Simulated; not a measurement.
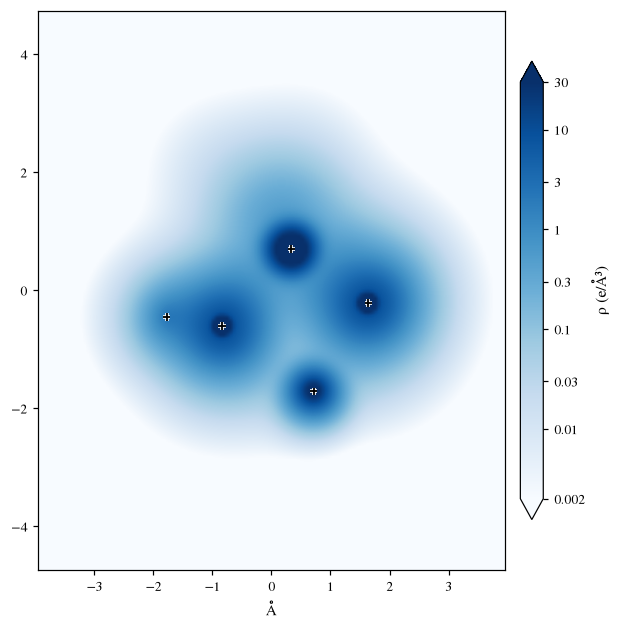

The electron density on a plane through atoms (crosses mark nuclei in the plane).

Method: isolated molecule in a Gaussian basis; Kohn-Sham density functional theory, functional PBE0.

Candidates:
A. CH$_{3}$FSn (triplet)
B. CH$_{5}$LiO$_{2}$Si
C. ClFGaH

> Which candidate gave the map?

Candidate B: CH$_{5}$LiO$_{2}$Si on the plane of atoms O3, Li2 and O4, which holds Li, O, Si and H. Si–O (1.59 Å): ρ is about 1.3 e/Å³ halfway. Li–O (1.76 Å): ρ at the midpoint is about 0.61 e/Å³.

Run times: 3 timed runs behind this (inputs of 4 to 10 atoms) took 13 to 21 s of wall time each, on 1 to 2 threads of AMD EPYC (Zen 3). The hosts were shared with other jobs. The program was a development build.
